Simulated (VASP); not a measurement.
# PbO (Litharge): the band gap up a ladder of functionals, part 5 of 9

Wanted: bands and gap of PbO (Litharge) from one functional after another. LASPH is on for some levels and off for others; the table marks which. The start is a cell from a database of measured crystal structures.

VASP 6.6.1, plane waves and PAW; the level of theory is named at each step.

Still holding for the runs below: The k-mesh is coarse for exact exchange; levels may shift by about 0.1 eV on a finer one. Spin-orbit coupling is off here; with elements this heavy it splits and shifts levels by tenths of an eV or more.

So far, least gap on mesh and path (eV): step 2 (bands, level LDA, k 4×4×3) 1.09; step 7 (bands, level AM05, k 4×4×3) 1.16; step 8 (bands, level SCAN, k 4×4×3) 1.25; step 10 (bands, level HSE06, k 4×4×3) 1.83; step 11 (bands, level B3LYP, k 4×4×3) 2.31.

The database entry behind the starting cell differs from later determinations by our own check (an axis about 0.4 % long against later determinations), so it need not match the best structure at ambient conditions.

### 12. Bands with HSEsol, k 4×4×3

This step: HSEsol; plane waves and PAW (Pb_d, O) (VASP 6.6.1).

HSEsol is the screened hybrid built on PBEsol.

Contents of INCAR:

```
SYSTEM = PbO
PREC = Accurate
ENCUT = 520
EDIFF = 1E-06
NELM = 100
ISMEAR = 0
SIGMA = 0.02
LREAL = .FALSE.
ALGO = Normal
LHFCALC = .TRUE.
AEXX = 0.25
GGA = PS
HFSCREEN = 0.2
LASPH = .TRUE.
NBANDS = 26
PRECFOCK = Fast
LORBIT = 11
LWAVE = .FALSE.
LCHARG = .FALSE.
KPAR = 4
```

Contents of POSCAR:

```
PbO
1.0
    3.9900000000      0.0000000000      0.0000000000
    0.0000000000      3.9900000000      0.0000000000
    0.0000000000      0.0000000000      5.0100000000
Pb O
2 2
Direct
    0.0000000000      0.5000000000      0.2400000000
    0.5000000000      0.0000000000      0.7600000000
    0.0000000000      0.0000000000      0.0000000000
    0.5000000000      0.5000000000      0.0000000000
```

Contents of KPOINTS:

```
Automatic mesh
0
Gamma
4 4 3
0 0 0
```

Contents of KPOINTS_OPT:

```
Line mode
6
Line-mode
Reciprocal
  0.00000000   0.00000000   0.00000000 GAMMA
  0.00000000   0.50000000   0.00000000 X

  0.00000000   0.50000000   0.00000000 X
  0.50000000   0.50000000   0.00000000 M

  0.50000000   0.50000000   0.00000000 M
  0.00000000   0.00000000   0.00000000 GAMMA

  0.00000000   0.00000000   0.00000000 GAMMA
  0.00000000   0.00000000   0.50000000 Z

  0.00000000   0.00000000   0.50000000 Z
  0.00000000   0.50000000   0.50000000 R

  0.00000000   0.50000000   0.50000000 R
  0.50000000   0.50000000   0.50000000 A

  0.50000000   0.50000000   0.50000000 A
  0.00000000   0.00000000   0.50000000 Z

  0.00000000   0.50000000   0.00000000 X
  0.00000000   0.50000000   0.50000000 R

  0.50000000   0.50000000   0.00000000 M
  0.50000000   0.50000000   0.50000000 A
```

Potentials, in the order of the species: Pb_d and O (PBE family, release 64).

On the command line:

```sh
$ mpirun -np 8 vasp_std
```

Numbers of over 12 decimals in the logs are rounded to 6 here.

Output:

```text
[banner, memory and clock lines left out]
running    8 mpi-ranks, on    1 nodes
[...]
[... a notice as in an earlier step ...]

 [... a notice as in an earlier step ...]

 LDA part: xc-table for (Slater+PW92), standard interpolation
 found WAVECAR, reading the header
 POSCAR, INCAR and KPOINTS ok, starting setup
[...]
reading WAVECAR
 the WAVECAR file was read successfully
 initial charge from wavefunction
 entering main loop
       N       E                     dE             d eps       ncg     rms          rms(c)
DAV:   1    -0.275480660865E+02   -0.27548E+02   -0.94608E-01   748   0.948E+00    0.780E-01
DAV:   2    -0.275607399339E+02   -0.12674E-01   -0.85549E-02   778   0.149E+00    0.477E-01
DAV:   3    -0.275585956015E+02    0.21443E-02   -0.62716E-03   964   0.576E-01    0.270E-01
DAV:   4    -0.275577827027E+02    0.81290E-03   -0.69674E-04   906   0.233E-01    0.158E-01
DAV:   5    -0.275575300699E+02    0.25263E-03   -0.21498E-04   812   0.125E-01    0.884E-02
[...]
DAV:   9    -0.275574288083E+02    0.89559E-06   -0.20414E-06   400   0.131E-02
   1 F= -.27557429E+02 E0= -.27557429E+02  d E =-.141323E-20
 Start KPOINTS_OPT (optional k-point list driver)
k-point batch [1-12\54]
       N       E                     dE             ncg
DAV:   1     0.265249028767E+04   -0.72093E+04      624
DAV:   2    -0.291170830483E+04   -0.55642E+04      632
DAV:   3    -0.368720694010E+04   -0.77550E+03      790
DAV:   4    -0.375076691770E+04   -0.63560E+02      742
[...]
DAV:   8    -0.375285116571E+04   -0.10631E-03      864
DAV:   9    -0.375285116674E+04   -0.10384E-05      608
DAV:  10    -0.375285116684E+04   -0.91982E-07      544
[...]
k-point batch [49-54\54]
       N       E                     dE             ncg
DAV:   1     0.822472040524E+04   -0.72595E+04      312
DAV:   2     0.548311984927E+04   -0.27416E+04      324
DAV:   3     0.512315895696E+04   -0.35996E+03      370
DAV:   4     0.508868285978E+04   -0.34476E+02      366
DAV:   5     0.508707095176E+04   -0.16119E+01      410
DAV:   6     0.508701542666E+04   -0.55525E-01      398
DAV:   7     0.508701391693E+04   -0.15097E-02      422
DAV:   8     0.508701385334E+04   -0.63589E-04      406
DAV:   9     0.508701385276E+04   -0.57316E-06      264
```

Run time: 10 min. Hardware: 8 MPI ranks of AMD EPYC 7R43, shared host; peak memory 2.3 GiB.

OUTCAR, selected parts (step 12):

```text
 POSITION                                       TOTAL-FORCE (eV/Angst)
 -----------------------------------------------------------------------------------
      0.00000      1.99500      1.20240        -0.000000      0.000000     -0.793756
      1.99500      0.00000      3.80760         0.000000     -0.000000      0.793756
      0.00000      0.00000      0.00000         0.000000      0.000000      0.000000
      1.99500      1.99500      0.00000        -0.000000      0.000000      0.000000
 -----------------------------------------------------------------------------------
    total drift:                                0.000011      0.000005     -0.000000

  FREE ENERGIE OF THE ION-ELECTRON SYSTEM (eV)
  ---------------------------------------------------
  free  energy   TOTEN  =       -27.5574288083 eV

  energy  without entropy=      -27.5574288083  energy(sigma->0) =      -27.55742881

[... 2 parts as in an earlier step ...]

[... 1 further part left out ...]
[key lines of the parts left out:]
E-fermi :   4.5431
```

Electronic bands along the path, in eV, zero at the valence-band top; v1 is the highest filled band, c1 the lowest empty one:

| point | v4 | v3 | v2 | v1 | c1 | c2 | c3 | c4 |
| --- | --- | --- | --- | --- | --- | --- | --- | --- |
| Γ | -2.16 | -2.07 | -2.07 | 0.00 | 3.23 | 6.49 | 6.49 | 6.49 |
| X | -3.53 | -3.53 | -1.91 | -1.91 | 4.19 | 4.19 | 7.69 | 7.69 |
| M | -1.84 | -1.84 | -1.40 | -1.40 | 1.77 | 1.77 | 6.07 | 6.07 |
| Γ | -2.16 | -2.07 | -2.07 | 0.00 | 3.23 | 6.49 | 6.49 | 6.49 |
| Z | -2.20 | -2.09 | -2.09 | -1.22 | 2.79 | 4.75 | 4.75 | 5.00 |
| R | -3.49 | -3.49 | -1.20 | -1.20 | 3.85 | 3.85 | 7.24 | 7.24 |
| A | -2.49 | -2.49 | -1.40 | -1.40 | 4.16 | 4.16 | 5.70 | 5.70 |
| Z | -2.20 | -2.09 | -2.09 | -1.22 | 2.79 | 4.75 | 4.75 | 5.00 |
| jump to X | -3.53 | -3.53 | -1.91 | -1.91 | 4.19 | 4.19 | 7.69 | 7.69 |
| R | -3.49 | -3.49 | -1.20 | -1.20 | 3.85 | 3.85 | 7.24 | 7.24 |
| jump to M | -1.84 | -1.84 | -1.40 | -1.40 | 1.77 | 1.77 | 6.07 | 6.07 |
| A | -2.49 | -2.49 | -1.40 | -1.40 | 4.16 | 4.16 | 5.70 | 5.70 |

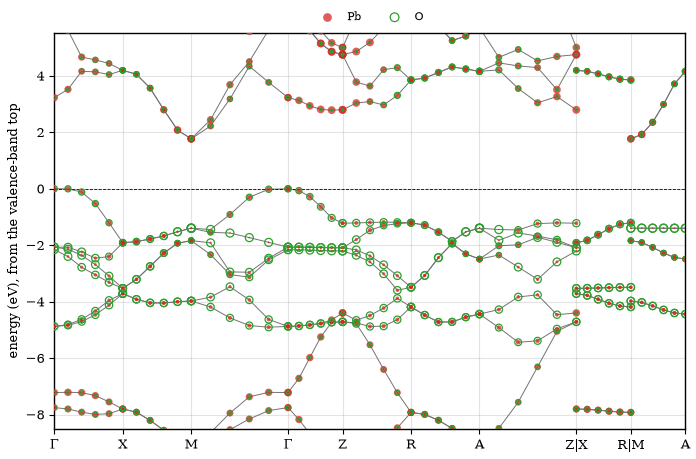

Electronic bands along the path; dots are coloured as in the legend, and their area grows with the weight.

The gap is 1.77 eV, indirect, from Γ to M. Against LDA that is +0.68 eV; this run took 17 times the core time, on fewer points of the path.

(Part 5 of 9 ends here.)

[Lines on the potential files, build, host, timing and source positions are cut from VASP's logs without a mark.]

[Logs are printed without paths, hosts, clocks, repeated set-up lines and the standing remarks that a program may print on its own settings, such as how far it seeks lower states.]

[Hosts, paths, dates, database ids (printed as entryN), source tags and the programs' standing remarks are cut or masked in the printed files.]

[A measured line is paired with the nearest computed mode of its activity, which favours agreement.]

[In band tables of VASP the shares of atoms and orbitals are scaled to a sum of 1 inside the atoms' spheres.]
